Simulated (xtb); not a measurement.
**GFN-FF run of C3H9Ge (SMILES C[CH](C)[GeH2])**

What is the energy change on altering one bond length of C3H9Ge at GFN-FF? 

The results are computed with xtb 6.7.1.

9 further runs of the same task are left out: 9 set aside as unsound or not needed.

## Step 1: Starting point

C3H9Ge has 13 atoms, charge 0, and is taken as a doublet. As SMILES, `C[CH](C)[GeH2]`. Geometry: a GFN2-xTB relaxation, a rough one for these elements and not checked as a minimum. This is one conformer, not always the lowest.

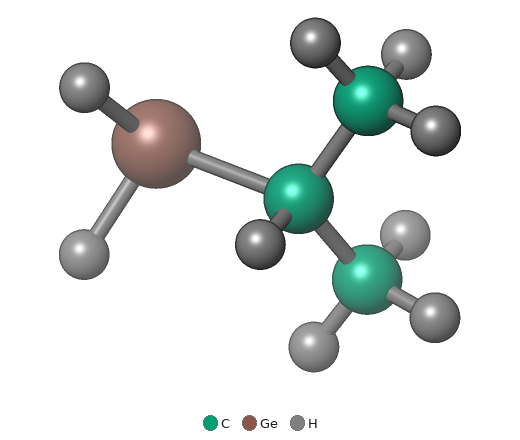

Viewed from a chosen angle; carbon teal, germanium brown, hydrogen grey.

## Step 2: Energy and forces at GFN-FF

.CHRG reads:

```
0
```

.UHF reads:

```
1
```

in.coord reads:

```
$coord angs
    -0.8111700     0.3057500    -1.1971400  C
     0.1525300    -0.1547800    -0.1246100  C
     1.0920000     0.9432000     0.3256200  C
    -0.8374800    -1.0073700     1.4691200  Ge
    -1.4947300    -0.4974400    -1.4692000  H
    -1.3973100     1.1544200    -0.8472000  H
    -0.2729000     0.6149300    -2.0942300  H
     0.7299500    -1.0121300    -0.4874600  H
     0.5308300     1.8009200     0.6939100  H
     1.7429300     0.5879600     1.1236000  H
     1.7183200     1.2801300    -0.5014700  H
    -1.4701400    -2.3018700     0.8422400  H
     0.3171600    -1.7137300     2.2668200  H
$end
```

Command:

```bash
$ xtb in.coord --gff --grad > run.log 2> xtb.err
```

What it wrote:

```text
* xtb version 6.7.1
   ID    Z sym.   atoms
    1    6 C      1-3
    2   32 Ge     4
    3    1 H      5-13

           -------------------------------------------------
          |                Calculation Setup                |
           -------------------------------------------------

          program call               : xtb in.coord --gff --grad
          coordinate file            : in.coord
          omp threads                :                     1

          charge from .CHRG file: 0

          ==================== Thresholds ====================
          CN  :   150.00000
          rep :   500.00000
          disp:  2500.00000
          HB1 :   250.00000
          HB2 :   450.00000

          Pauling EN used:
          Z : 1  EN :  2.20
          Z : 6  EN :  2.55
          Z :32  EN :  2.01
          electric field strengths (au): 0.000

           -------------------------------------------------
          |           Force Field Initialization            |
           -------------------------------------------------

          distances ...
          ----------------------------------------
          generating topology and atomic info file ...
          pair mat ...
          computing topology distances matrix with Floyd-Warshall algo ...
          making topology EEQ charges ...
          #fragments for EEQ constrain: 1
          ----------------------------------------
          generating topology and atomic info file ...
          pair mat ...
          computing topology distances matrix with Floyd-Warshall algo ...
          making topology EEQ charges ...
          #fragments for EEQ constrain: 1
          rings ...
          # BATM   90
          # H in HB   2

  atom   neighbors  erfCN metchar sp-hybrid imet pi  qest     coordinates
    1  C       4    3.49   0.00         3    0    0  -0.057   -1.532889    0.577784   -2.262267
    2  C       4    3.46   0.00         3    0    0  -0.051    0.288240   -0.292492   -0.235479
    3  C       4    3.49   0.00         3    0    0  -0.057    2.063581    1.782390    0.615333
    4  Ge      3    2.71   0.07         3    0    0   0.125   -1.582608   -1.903653    2.776234
    5  H       1    0.97   0.00         0    0    0   0.015   -2.824630   -0.940025   -2.776386
    6  H       1    0.97   0.00         0    0    0   0.015   -2.640533    2.181538   -1.600976
    7  H       1    0.97   0.00         0    0    0   0.015   -0.515706    1.162049   -3.957521
    8  H       1    0.97   0.00         0    0    0   0.013    1.379406   -1.912649   -0.921166
    9  H       1    0.97   0.00         0    0    0   0.015    1.003123    3.403246    1.311300
   10  H       1    0.97   0.00         0    0    0   0.015    3.293660    1.111083    2.123296
   11  H       1    0.97   0.00         0    0    0   0.015    3.247154    2.419095   -0.947641
   12  H       1    0.94   0.02         0    0    0  -0.032   -2.778162   -4.349904    1.591603
   13  H       1    0.94   0.02         0    0    0  -0.032    0.599346   -3.238480    4.283669

          #atoms :   13
          #bonds :   12
          #angl  :   21
          #tors  :   24
          #nmol  :   1
          #optfrag :   1
           -------------------------------------------------
          |                   G F N - F F                   |
          |          A general generic force-field          |
          |                  Version 1.0.3                  |
           -------------------------------------------------
          Number of HB bonds (bound hydrogen)     0
          Number of HB bonds (unbound hydrogen)   0
          Number of XB bonds                      0

 E+G (total)                   0 d,  0 h,  0 min,  0.000 sec
 distance/D3 list               ...        0 min,  0.000 sec (  0.875%)
 non bonded repulsion           ...        0 min,  0.000 sec ( 16.217%)
 dCN                            ...        0 min,  0.000 sec (  4.671%)
 EEQ energy and q               ...        0 min,  0.000 sec ( 10.302%)
 D3                             ...        0 min,  0.000 sec ( 14.466%)
 EEQ gradient                   ...        0 min,  0.000 sec (  5.080%)
 bonds                          ...        0 min,  0.000 sec (  9.573%)
 bend and torsion               ...        0 min,  0.000 sec ( 15.479%)
 bonded ATM                     ...        0 min,  0.000 sec ( 10.074%)
 HB/XB (incl list setup)        ...        0 min,  0.000 sec (  7.995%)

         :::::::::::::::::::::::::::::::::::::::::::::::::::::
         ::                     SUMMARY                     ::
         :::::::::::::::::::::::::::::::::::::::::::::::::::::
         :: total energy              -1.602445273065 Eh    ::
         :: gradient norm              0.029785222992 Eh/a0 ::
         ::.................................................::
         :: bond energy               -1.681932621055 Eh    ::
         :: angle energy               0.012237372990 Eh    ::
         :: torsion energy             0.000310806290 Eh    ::
         :: repulsion energy           0.080667079995 Eh    ::
         :: electrostat energy        -0.007146933454 Eh    ::
         :: dispersion energy         -0.006335128157 Eh    ::
         :: HB energy                  0.000000000000 Eh    ::
         :: XB energy                  0.000000000000 Eh    ::
         :: bonded atm energy         -0.000245849672 Eh    ::
         :: external energy            0.000000000000 Eh    ::
         :: add. restraining           0.000000000000 Eh    ::
         :: total charge              -0.000000000000 e     ::
         :::::::::::::::::::::::::::::::::::::::::::::::::::::

           -------------------------------------------------
          |                Property Printout                |
           -------------------------------------------------

molecular dipole:
                 x           y           z       tot (Debye)
 q only:       -0.130       0.006       0.160       0.524

           -------------------------------------------------
          | TOTAL ENERGY               -1.602445273065 Eh   |
          | GRADIENT NORM               0.029785222992 Eh/α |
           -------------------------------------------------
########################################################################
[WARNING] Runtime exception occurred
-1- gfnff_setup: Could not read topology file.
########################################################################

------------------------------------------------------------------------
------------------------------------------------------------------------
 total:
 * wall-time:     0 d,  0 h,  0 min,  0.002 sec
 *  cpu-time:     0 d,  0 h,  0 min,  0.002 sec
 * ratio c/w:     0.999 speedup
 SCF:
 * wall-time:     0 d,  0 h,  0 min,  0.000 sec
 *  cpu-time:     0 d,  0 h,  0 min,  0.000 sec
 * ratio c/w:     1.001 speedup
```

Standard error:

```text
normal termination of xtb
```

Wall time 0.021 s (1 thread of Intel Xeon 6975P-C (Granite Rapids), shared host).

## Step 3: The distorted shape, same level

detailed.inp reads:

```
$chrg 0
$spin 1
$end
```

mol.xyz reads:

```xyz
13

C     -0.72700     0.17710    -1.25238
C      0.23670    -0.28343    -0.17985
C      1.17617     0.81455     0.27038
Ge    -0.75331    -1.13602     1.41388
H     -1.41056    -0.62609    -1.52444
H     -1.31314     1.02577    -0.90244
H     -0.18873     0.48628    -2.14947
H      0.81412    -1.14078    -0.54270
H      0.53083     1.80092     0.69391
H      1.82710     0.45931     1.06836
H      1.80249     1.15148    -0.55671
H     -1.38597    -2.43052     0.78700
H      0.40133    -1.84238     2.21158
```

Command:

```bash
$ xtb mol.xyz --gfnff --grad -I detailed.inp > xtb.out
```

What it wrote:

```text
* xtb version 6.7.1
   ID    Z sym.   atoms
    1    6 C      1-3
    2   32 Ge     4
    3    1 H      5-13

           -------------------------------------------------
          |                Calculation Setup                |
           -------------------------------------------------

          program call               : xtb mol.xyz --gfnff --grad -I detailed.inp
          coordinate file            : mol.xyz
          omp threads                :                     1

          ==================== Thresholds ====================
          CN  :   150.00000
          rep :   500.00000
          disp:  2500.00000
          HB1 :   250.00000
          HB2 :   450.00000

          Pauling EN used:
          Z : 1  EN :  2.20
          Z : 6  EN :  2.55
          Z :32  EN :  2.01
          electric field strengths (au): 0.000

           -------------------------------------------------
          |           Force Field Initialization            |
           -------------------------------------------------

          distances ...
          ----------------------------------------
          generating topology and atomic info file ...
          pair mat ...
          computing topology distances matrix with Floyd-Warshall algo ...
          making topology EEQ charges ...
          #fragments for EEQ constrain: 1
          ----------------------------------------
          generating topology and atomic info file ...
          pair mat ...
          computing topology distances matrix with Floyd-Warshall algo ...
          making topology EEQ charges ...
          #fragments for EEQ constrain: 1
          rings ...
          # BATM   90
          # H in HB   2

  atom   neighbors  erfCN metchar sp-hybrid imet pi  qest     coordinates
    1  C       4    3.49   0.00         3    0    0  -0.057   -1.373831    0.334670   -2.366655
    2  C       4    3.46   0.00         3    0    0  -0.051    0.447298   -0.535605   -0.339867
    3  C       4    3.44   0.00         3    0    0  -0.057    2.222639    1.539276    0.510944
    4  Ge      3    2.71   0.07         3    0    0   0.125   -1.423550   -2.146767    2.671846
    5  H       1    0.97   0.00         0    0    0   0.015   -2.665572   -1.183139   -2.880774
    6  H       1    0.97   0.00         0    0    0   0.015   -2.481475    1.938424   -1.705364
    7  H       1    0.97   0.00         0    0    0   0.015   -0.356648    0.918936   -4.061910
    8  H       1    0.97   0.00         0    0    0   0.013    1.538464   -2.155762   -1.025554
    9  H       1    0.88   0.04         0    0    0   0.015    1.003123    3.403246    1.311300
   10  H       1    0.97   0.00         0    0    0   0.015    3.452719    0.867970    2.018908
   11  H       1    0.97   0.00         0    0    0   0.015    3.406212    2.175982   -1.052029
   12  H       1    0.94   0.02         0    0    0  -0.032   -2.619104   -4.593017    1.487214
   13  H       1    0.94   0.02         0    0    0  -0.032    0.758404   -3.481594    4.179281

          #atoms :   13
          #bonds :   12
          #angl  :   21
          #tors  :   24
          #nmol  :   1
          #optfrag :   1
           -------------------------------------------------
          |                   G F N - F F                   |
          |          A general generic force-field          |
          |                  Version 1.0.3                  |
           -------------------------------------------------
          Number of HB bonds (bound hydrogen)     0
          Number of HB bonds (unbound hydrogen)   0
          Number of XB bonds                      0

 E+G (total)                   0 d,  0 h,  0 min,  0.000 sec
 distance/D3 list               ...        0 min,  0.000 sec (  0.763%)
 non bonded repulsion           ...        0 min,  0.000 sec ( 16.418%)
 dCN                            ...        0 min,  0.000 sec (  4.874%)
 EEQ energy and q               ...        0 min,  0.000 sec (  9.625%)
 D3                             ...        0 min,  0.000 sec ( 14.599%)
 EEQ gradient                   ...        0 min,  0.000 sec (  5.307%)
 bonds                          ...        0 min,  0.000 sec (  9.545%)
 bend and torsion               ...        0 min,  0.000 sec ( 14.297%)
 bonded ATM                     ...        0 min,  0.000 sec ( 10.642%)
 HB/XB (incl list setup)        ...        0 min,  0.000 sec (  8.487%)

         :::::::::::::::::::::::::::::::::::::::::::::::::::::
         ::                     SUMMARY                     ::
         :::::::::::::::::::::::::::::::::::::::::::::::::::::
         :: total energy              -1.589556738333 Eh    ::
         :: gradient norm              0.116908789355 Eh/a0 ::
         ::.................................................::
         :: bond energy               -1.663097082243 Eh    ::
         :: angle energy               0.012229910942 Eh    ::
         :: torsion energy             0.000303148817 Eh    ::
         :: repulsion energy           0.074692296295 Eh    ::
         :: electrostat energy        -0.007114585626 Eh    ::
         :: dispersion energy         -0.006348759043 Eh    ::
         :: HB energy                  0.000000000000 Eh    ::
         :: XB energy                  0.000000000000 Eh    ::
         :: bonded atm energy         -0.000221667476 Eh    ::
         :: external energy            0.000000000000 Eh    ::
         :: add. restraining           0.000000000000 Eh    ::
         :: total charge               0.000000000000 e     ::
         :::::::::::::::::::::::::::::::::::::::::::::::::::::

           -------------------------------------------------
          |                Property Printout                |
           -------------------------------------------------

molecular dipole:
                 x           y           z       tot (Debye)
 q only:       -0.132      -0.008       0.155       0.518

           -------------------------------------------------
          | TOTAL ENERGY               -1.589556738333 Eh   |
          | GRADIENT NORM               0.116908789355 Eh/α |
           -------------------------------------------------
########################################################################
[WARNING] Runtime exception occurred
-1- gfnff_setup: Could not read topology file.
########################################################################

------------------------------------------------------------------------
------------------------------------------------------------------------
 total:
 * wall-time:     0 d,  0 h,  0 min,  0.002 sec
 *  cpu-time:     0 d,  0 h,  0 min,  0.002 sec
 * ratio c/w:     0.999 speedup
 SCF:
 * wall-time:     0 d,  0 h,  0 min,  0.000 sec
 *  cpu-time:     0 d,  0 h,  0 min,  0.000 sec
 * ratio c/w:     0.998 speedup
```

Standard error:

```text
normal termination of xtb
```

It took 0.021 s on 1 thread of Intel Xeon 6975P-C (Granite Rapids), shared host.

## Step 4: What came out

At GFN-FF:

```
                                                         quantity          value
                      first shape: steric energy (arbitrary zero)    -1.60245 Eh
                 first shape: dipole moment (from atomic charges)         0.52 D
                                   first shape: dispersion energy  -16.63 kJ/mol
                            first shape: largest force on an atom     0.974 eV/Å
                  distorted shape: steric energy (arbitrary zero)    -1.58956 Eh
             distorted shape: dipole moment (from atomic charges)         0.52 D
                               distorted shape: dispersion energy  -16.67 kJ/mol
                        distorted shape: largest force on an atom     4.217 eV/Å
energy change with the C3–H9 bond stretched from 1.089 to 1.253 Å       0.351 eV
```

**Reading.** With the C3–H9 bond stretched from 1.089 to 1.253 Å the energy rises by 0.35 eV (8.1 kcal/mol). The first shape isn't relaxed at this level, so the change isn't measured from a minimum. The largest force (first shape) is 0.97 eV/Å: the shape isn't a stationary point for this species at this level.
